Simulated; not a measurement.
# GeH4O···CF3 (doublet): what the fields show

```yaml
atoms:
  - { symbol: Ge, position_ang: [0.0301, -0.0383, -0.1903] }
  - { symbol: H, position_ang: [0.1484, 0.0038, 1.3626] }
  - { symbol: H, position_ang: [1.4220, -0.0011, -0.8617] }
  - { symbol: H, position_ang: [-0.8518, 1.1540, -0.6701] }
  - { symbol: O, position_ang: [-0.6656, -1.6160, -0.7244] }
  - { symbol: H, position_ang: [-1.5217, -1.7750, -0.2832] }
  - { symbol: C, position_ang: [0.0350, 0.0473, 3.6702] }
  - { symbol: F, position_ang: [-0.7173, -0.9935, 4.0194] }
  - { symbol: F, position_ang: [1.2628, -0.0621, 4.1668] }
  - { symbol: F, position_ang: [-0.5322, 1.1913, 4.0438] }
```

Computed with UKS PBE/def2-SVP.

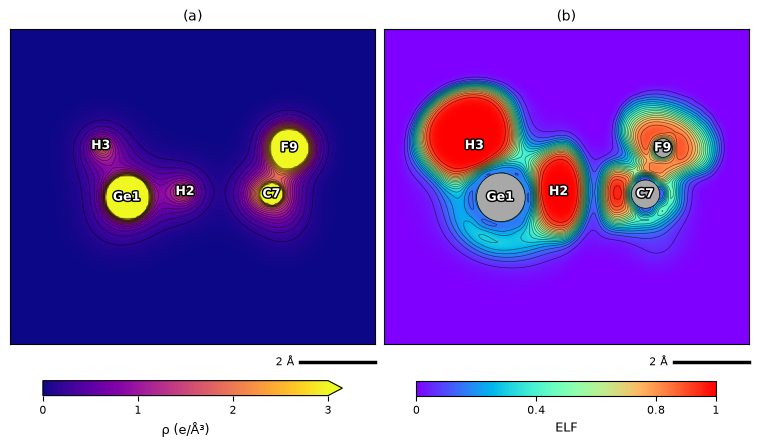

Figure 1. (a) electron density; (b) ELF on the plane of atoms H2, Ge1 and H3. Grey discs cover the atomic cores in the ELF map.

Read the bonding off the picture.

The section cuts through Ge, H, C and F sites.
C7···H2 (2.31 Å): the density falls to about 0.13 e/Å³ on the way; the ELF dips to about 0.15 between them.
C–F (1.33 Å): the density is about 2.4 e/Å³ at the midpoint; the ELF peaks at about 0.85 between the atoms: a shared but strongly polarised pair.
Ge–H (1.55 Å): ρ at the midpoint is about 1 e/Å³; the ELF climbs to about 1 towards the hydrogen.
The ELF also peaks beside F9, away from the bonds: non-bonding electrons, paired or unpaired.

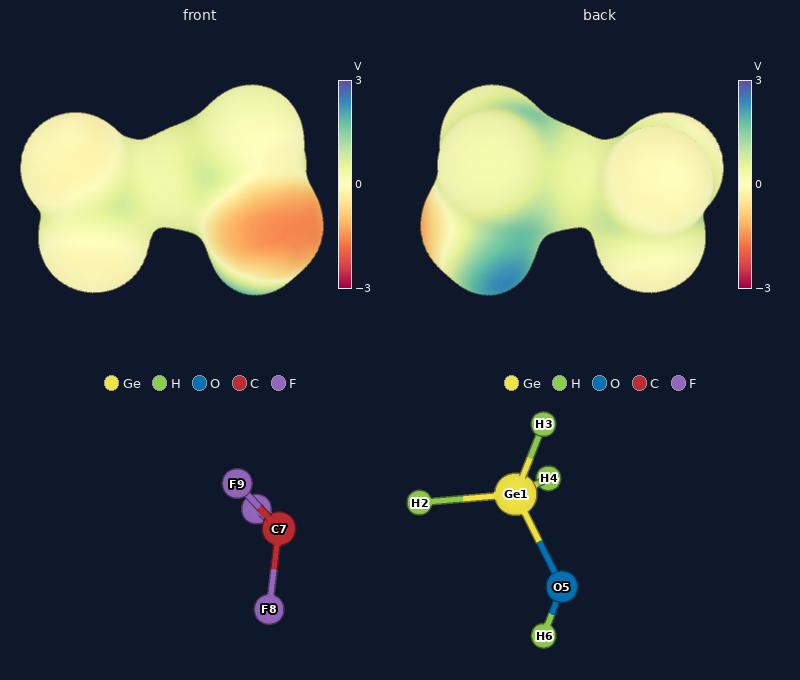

Figure 2. The electrostatic potential painted on the density surface at 0.002 e/bohr³, seen from the front and from behind; the colour scale runs from red (negative) to blue (positive). The bare structure is drawn below in the same view.

Describe the electrostatic potential map.

The most negative region (about −1.5 V) lies over O5, the most positive (about +2.3 V) over H6. O5 is a likely acceptor of a hydrogen bond.

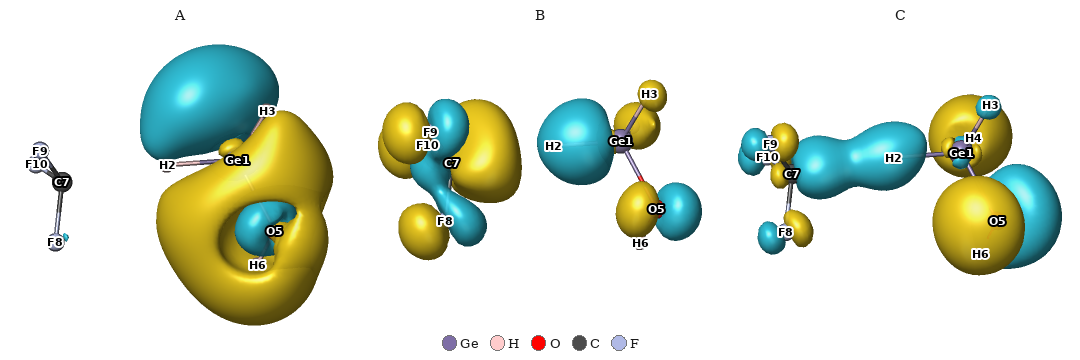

Figure 3. Three frontier orbitals at ±0.08 Å⁻³ᐟ² (yellow and cyan are the two phases), in no order.

Which picture is the HOMO−1, the HOMO and the LUMO? All are α orbitals.

C is the HOMO−1 (α) (−6.73 eV). Its weight (Hirshfeld) is mainly on O5 (about 65 %), Ge1 (about 10 %) and H4 (about 5 %); largely a lone pair of O5. B is the HOMO (α) (−5.56 eV). By Hirshfeld shares it lies mainly on C7 (about 45 %), F9 (about 10 %), F10 (about 10 %), F8 (about 10 %) and Ge1 (about 5 %). A is the LUMO (α) (−0.65 eV). It lies mainly on Ge1 (about 50 %), O5 (about 20 %) and H6 (about 15 %).

What is the gap between the highest occupied and lowest empty α orbitals?

4.91 eV between the orbital energies.

Cost: the PBE/def2-SVP relaxation behind this (10 atoms in its input) took 45 s on 4 threads of Arm Neoverse N1, with a peak memory of 0.2 GiB. The command was `dft run input.yaml --threads 4 --pin off --max-ram 5120MiB --backend cpu --events-out ev --progress --plain --runs-dir out`. The host was shared, and the program was a development build.
